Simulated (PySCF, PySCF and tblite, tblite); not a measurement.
**C5H10O2: a path driven as ring inversion, and NMR exchange**

How fast is ring inversion in C5H10O2 (`CO[C@H]1CCOC1`), and when do the exchanging lines merge?

Programs: PySCF 2.14.0 with density-fitted response routines of our own, and tblite 0.8.0. All values are computed, except where a source is named. Atoms count from 0 throughout.

## 1. The molecule as given

17 atoms, charge 0, multiplicity 1; geometry from: force field or distance geometry start.

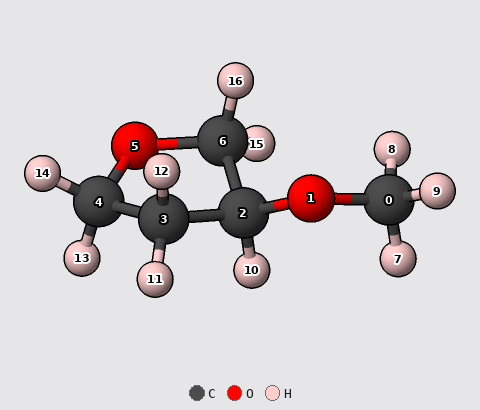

The starting geometry (carbon dark grey, oxygen red, hydrogen pink), atoms numbered.

## 2. GFN2-xTB relaxation, start minimum

Job settings and geometry (Å):

```
{"job": {"xc": "GFN2-xTB", "basis": "xTB", "kind": "relax"}, "charge": 0, "multiplicity": 1}
C      2.506200     0.227100    -0.147500
O      1.384400    -0.239000     0.597600
C      0.195300    -0.281300    -0.143300
C     -0.925800    -0.904400     0.649600
C     -2.159400    -0.399900    -0.042400
O     -1.839200     0.899700    -0.572900
C     -0.416000     1.092400    -0.443000
H      2.668200    -0.395800    -1.021500
H      2.350200     1.266300    -0.449200
H      3.383400     0.181300     0.491000
H      0.327100    -0.849100    -1.075900
H     -0.874500    -2.007200     0.690400
H     -0.901900    -0.554700     1.705700
H     -2.420800    -1.039700    -0.899700
H     -3.026300    -0.313700     0.617300
H     -0.025700     1.527000    -1.349800
H     -0.232200     1.802900     0.378100
```

Launch:

```console
OMP_NUM_THREADS=1 python ens_run.py task.json out
```

This one command runs the whole study; its stages follow in the order run.

Output:

```text
step      E/eV     max force
  0    -651.04575    1.774
  1    -651.10459    0.303
  2    -651.11161    0.228
  3    -651.11839    0.204
  4    -651.12286    0.146
  5    -651.12509    0.108
  6    -651.12619    0.081
  7    -651.12702    0.089
  8    -651.12761    0.068
  9    -651.12800    0.046
 10    -651.12826    0.044
 11    -651.12852    0.044
 12    -651.12879    0.048
 13    -651.12905    0.052
 14    -651.12929    0.036
 15    -651.12951    0.036
 16    -651.12974    0.036
 17    -651.12998    0.041
 18    -651.13023    0.047
 19    -651.13050    0.043
 20    -651.13078    0.039
 21    -651.13106    0.042
 22    -651.13134    0.040
 23    -651.13165    0.044
 24    -651.13200    0.045
 25    -651.13238    0.051
 26    -651.13270    0.043
 27    -651.13291    0.024
 28    -651.13301    0.026
 29    -651.13309    0.024
 30    -651.13315    0.019
 31    -651.13321    0.016
 32    -651.13325    0.017
 33    -651.13329    0.018
 34    -651.13332    0.014
 35    -651.13334    0.011
 36    -651.13336    0.011
 37    -651.13337    0.010
 38    -651.13339    0.011
 39    -651.13341    0.012
 40    -651.13343    0.013
 41    -651.13345    0.013
 42    -651.13348    0.014
 43    -651.13351    0.014
 44    -651.13355    0.017
 45    -651.13360    0.018
 46    -651.13366    0.021
 47    -651.13374    0.024
 48    -651.13382    0.018
 49    -651.13388    0.015
 50    -651.13391    0.011
 51    -651.13392    0.009
 52    -651.13393    0.007
 53    -651.13394    0.005
 54    -651.13394    0.004
 55    -651.13395    0.004
 56    -651.13395    0.003
 57    -651.13395    0.004
 58    -651.13395    0.005
 59    -651.13395    0.004
 60    -651.13396    0.004
 61    -651.13396    0.005
 62    -651.13396    0.006
 63    -651.13397    0.007
 64    -651.13397    0.007
 65    -651.13398    0.008
 66    -651.13400    0.009
 67    -651.13402    0.015
 68    -651.13406    0.022
 69    -651.13411    0.024
 70    -651.13417    0.019
 71    -651.13423    0.019
 72    -651.13428    0.024
 73    -651.13436    0.027
 74    -651.13447    0.047
 75    -651.13466    0.051
 76    -651.13486    0.067
 77    -651.13549    0.089
 78    -651.13615    0.117
 79    -651.13483    0.267
 80    -651.13746    0.080
 81    -651.13835    0.078
 82    -651.12695    0.588
 83    -651.13989    0.062
 84    -651.14073    0.056
 85    -651.12973    0.567
 86    -651.14203    0.058
 87    -651.14289    0.060
 88    -651.13711    0.453
 89    -651.14433    0.059
 90    -651.14510    0.068
 91    -651.14552    0.243
 92    -651.14697    0.100
 93    -651.14768    0.095
 94    -651.15118    0.131
 95    -651.15224    0.059
 96    -651.15328    0.070
 97    -651.15449    0.073
 98    -651.15532    0.077
 99    -651.15603    0.071
100    -651.15679    0.111
101    -651.15771    0.111
102    -651.15897    0.103
103    -651.15987    0.080
104    -651.16110    0.085
105    -651.16262    0.082
106    -651.16316    0.169
107    -651.16594    0.094
108    -651.16721    0.071
109    -651.16873    0.089
110    -651.16996    0.076
111    -651.17074    0.091
112    -651.17151    0.104
113    -651.17222    0.065
114    -651.17292    0.070
115    -651.17339    0.058
116    -651.17375    0.069
117    -651.17418    0.060
118    -651.17467    0.056
119    -651.17508    0.036
120    -651.17530    0.030
121    -651.17543    0.029
122    -651.17555    0.031
123    -651.17570    0.033
124    -651.17580    0.021
125    -651.17585    0.013
126    -651.17588    0.012
127    -651.17590    0.009
128    -651.17591    0.007
129    -651.17592    0.007
130    -651.17593    0.007
131    -651.17593    0.005
132    -651.17594    0.006
133    -651.17594    0.006
134    -651.17595    0.006
135    -651.17595    0.006
136    -651.17596    0.006
137    -651.17596    0.006
138    -651.17597    0.008
139    -651.17598    0.009
140    -651.17600    0.013
141    -651.17602    0.014
142    -651.17604    0.012
143    -651.17606    0.011
144    -651.17609    0.010
145    -651.17610    0.010
146    -651.17611    0.008
147    -651.17612    0.007
148    -651.17613    0.006
149    -651.17613    0.007
150    -651.17614    0.006
151    -651.17614    0.005
152    -651.17615    0.005
153    -651.17615    0.006
154    -651.17615    0.006
155    -651.17616    0.004
156    -651.17616    0.002
```

The energy fell by 0.130 eV, and the atoms moved 0.67 Å (root mean square).

## 3. Relaxed scan, ring torsion 2 driven

Job settings and geometry (Å):

```
{"job": {"xc": "GFN2-xTB", "basis": "xTB", "coordinate": [["t", [3, 4, 5, 6], 1.0]], "kind": "drive"}, "charge": 0, "multiplicity": 1}
C      2.409231     0.409110     0.165152
O      1.213557    -0.124153     0.674720
C      0.231519    -0.373773    -0.304382
C     -0.923651    -1.170609     0.325130
C     -2.098878    -0.186233     0.280407
O     -1.844680     0.649442    -0.827933
C     -0.464492     0.918018    -0.809056
H      2.846838    -0.256312    -0.589647
H      2.258314     1.397413    -0.283523
H      3.089741     0.495706     1.009904
H      0.685728    -0.921490    -1.143717
H     -1.141119    -2.060322    -0.262406
H     -0.663215    -1.459944     1.339882
H     -3.065934    -0.662541     0.121997
H     -2.130618     0.411185     1.202817
H     -0.168132     1.216297    -1.814962
H     -0.241205     1.730236    -0.100119
```

Output:

```text
point  coordinate     E/eV
  0    -27.600     -651.14129
  1    -14.000     -651.08342
  2     -0.100     -651.05454
  3     13.800     -651.07287
  4     27.400     -651.11519
  5     40.400     -651.14101
```

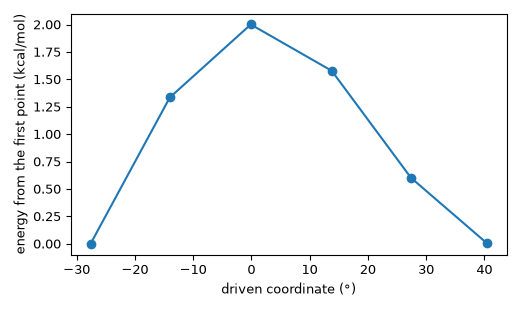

Energy along the scan.

## 4. Nudged elastic band, leg 1

Changed since step 3:

```diff
@@ -1,2 +1,2 @@
-{"job": {"xc": "GFN2-xTB", "basis": "xTB", "coordinate": [["t", [3, 4, 5, 6], 1.0]], "kind": "drive"}, "charge": 0, "multiplicity": 1}
+{"job": {"xc": "GFN2-xTB", "basis": "xTB", "kind": "neb"}, "charge": 0, "multiplicity": 1}
 C      2.409231     0.409110     0.165152
```

Output:

```text
image   E - E0 / eV
  0       0.0000
  1       0.0560
  2       0.1220
  3       0.0874
  4       0.0456
  5       0.0366
  6       0.0319
```

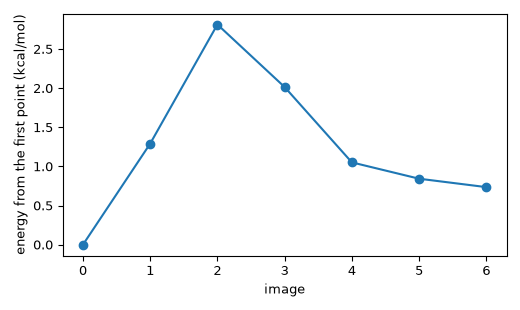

Energy along the band.

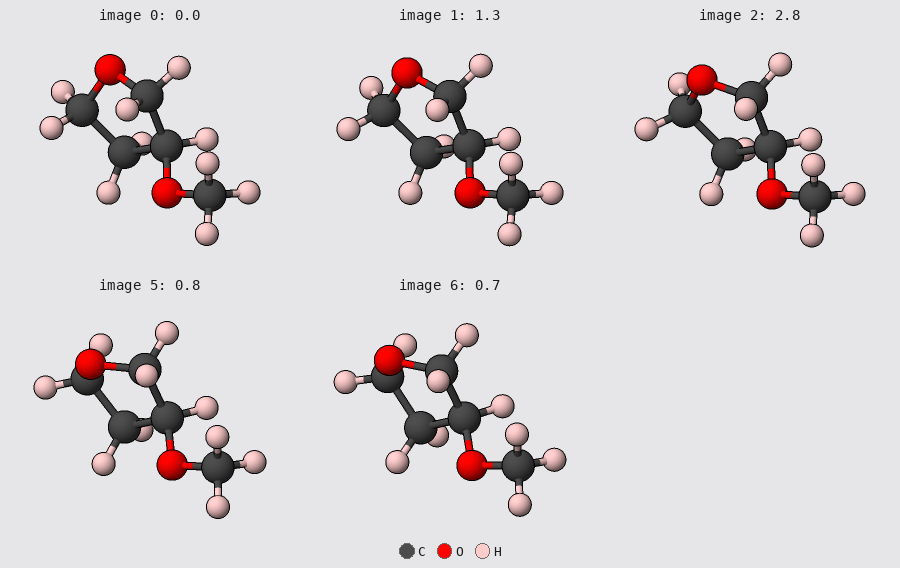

Images along the band, with energies in kcal/mol.

## 5. Saddle search, leg 1

Job settings and geometry (Å):

```
{"job": {"xc": "GFN2-xTB", "basis": "xTB", "kind": "saddle"}, "charge": 0, "multiplicity": 1}
C      2.426010     0.396645     0.215801
O      1.225595    -0.123614     0.725327
C      0.224348    -0.349875    -0.243511
C     -0.915996    -1.133587     0.419559
C     -2.142591    -0.217339     0.348838
O     -1.787200     0.966820    -0.341046
C     -0.434639     0.954935    -0.736302
H      2.859165    -0.274700    -0.536408
H      2.290854     1.386300    -0.235325
H      3.102932     0.479505     1.063776
H      0.661522    -0.907973    -1.086436
H     -1.094919    -2.078608    -0.088850
H     -0.630568    -1.335145     1.450384
H     -2.971744    -0.688278    -0.193115
H     -2.495259     0.058514     1.348845
H     -0.387248     1.049000    -1.828189
H      0.069739     1.817401    -0.283350
```

Output:

```text
step      E/eV     max force
  0    -651.05414   0.0396
  1    -651.05691   0.0568
  2    -651.05759   0.0235
  3    -651.05967   0.0454
  4    -651.06391   0.0721
  5    -651.06971   0.1252
  6    -651.07762   0.0483
  7    -651.08399   0.0865
  8    -651.08882   0.2251
  9    -651.08592   0.1288
 10    -651.08725   0.1498
 11    -651.08950   0.0491
 12    -651.09204   0.0536
 13    -651.09319   0.0831
 14    -651.09343   0.0415
 15    -651.09344   0.0117
 16    -651.09346   0.0017
lowest wavenumbers (cm-1): -92.5 83.6 124.8 201.8 276.7 359.8
```

Point group C1; 1 imaginary mode, 92i cm⁻¹, carried by C4, O5, H14, H13. Steps downhill from it reached both ends.

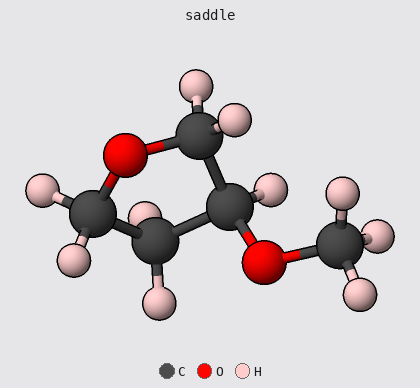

The saddle point.

## 6. Shieldings, start: PBE0/pcSseg-1

Job settings and geometry (Å):

```
{"job": {"kind": "nmr", "xc": "PBE0", "basis": "pcSseg-1", "pop": false}, "charge": 0, "multiplicity": 1}
C      2.409231     0.409110     0.165152
O      1.213557    -0.124153     0.674720
C      0.231519    -0.373773    -0.304382
C     -0.923651    -1.170609     0.325130
C     -2.098878    -0.186233     0.280407
O     -1.844680     0.649442    -0.827933
C     -0.464492     0.918018    -0.809056
H      2.846838    -0.256312    -0.589647
H      2.258314     1.397413    -0.283523
H      3.089741     0.495706     1.009904
H      0.685728    -0.921490    -1.143717
H     -1.141119    -2.060322    -0.262406
H     -0.663215    -1.459944     1.339882
H     -3.065934    -0.662541     0.121997
H     -2.130618     0.411185     1.202817
H     -0.168132     1.216297    -1.814962
H     -0.241205     1.730236    -0.100119
```

Output:

```text
coarse grid: 13808 points
cycle   1  E = -346.3712858970  dE =  9.423e-01  |g| = 7.118e-01  |ddm| = 3.525e+00
cycle   2  E = -346.2772023960  dE =  9.408e-02  |g| = 1.028e+00  |ddm| = 1.385e+00
cycle   3  E = -346.4642420086  dE = -1.870e-01  |g| = 7.677e-02  |ddm| = 8.774e-01
cycle   4  E = -346.4651919166  dE = -9.499e-04  |g| = 3.181e-02  |ddm| = 6.497e-02
cycle   5  E = -346.4654268735  dE = -2.350e-04  |g| = 6.158e-03  |ddm| = 2.780e-02
cycle   6  E = -346.4654344369  dE = -7.563e-06  |g| = 1.325e-03  |ddm| = 5.451e-03
final grid: 132176 points
cycle   7  E = -346.5301477533  dE = -2.868e-05  |g| = 1.425e-02  |ddm| = 2.726e-02
cycle   8  E = -346.5301065019  dE =  4.125e-05  |g| = 2.094e-02  |ddm| = 2.041e-02
cycle   9  E = -346.5301853675  dE = -7.887e-05  |g| = 1.240e-03  |ddm| = 1.253e-02
cycle  10  E = -346.5301857091  dE = -3.416e-07  |g| = 1.654e-04  |ddm| = 1.219e-03
cycle  11  E = -346.5301857146  dE = -5.482e-09  |g| = 4.228e-05  |ddm| = 1.704e-04
cycle  12  E = -346.5301857149  dE = -3.104e-10  |g| = 1.823e-05  |ddm| = 4.506e-05
converged SCF energy = -346.5301857149

GIAO shielding tensors (ppm)
atom      isotropic    diamagn.    paramagn.     s11        s22        s33       span
  0 C      127.050     244.425    -117.375     94.458    103.789    182.902     88.444
  1 O      286.325     397.819    -111.494    248.471    271.907    338.597     90.126
  2 C      101.529     248.145    -146.616     68.080     92.753    143.754     75.675
  3 C      148.343     248.754    -100.411    116.717    157.467    170.844     54.126
  4 C      116.111     246.116    -130.005     75.587    104.413    168.333     92.746
  5 O      274.428     395.425    -120.997    191.869    267.831    363.584    171.714
  6 C      107.996     247.567    -139.570     73.475    103.649    146.866     73.392
  7 H       28.586      29.087      -0.500     24.881     26.268     34.610      9.729
  8 H       28.588      29.858      -1.270     24.190     26.837     34.737     10.546
  9 H       27.988      28.462      -0.474     23.908     25.443     34.612     10.705
 10 H       27.825      32.775      -4.949     25.404     27.221     30.851      5.447
 11 H       29.520      30.356      -0.836     24.657     27.913     35.989     11.331
 12 H       29.902      30.764      -0.862     25.885     28.544     35.278      9.392
 13 H       27.658      28.275      -0.616     23.332     26.089     33.554     10.222
 14 H       27.973      29.737      -1.764     23.233     26.933     33.755     10.522
 15 H       27.291      30.368      -3.077     22.953     27.491     31.430      8.477
 16 H       28.170      31.181      -3.011     22.993     28.942     32.575      9.582
```

Wall time 19 s (1 thread of Arm Neoverse V1, shared host); peak memory 0.77 GiB.

This run: HOMO -7.18 eV, LUMO 1.39 eV; dipole 1.43 D.

(Continued in part 2 of 2.)
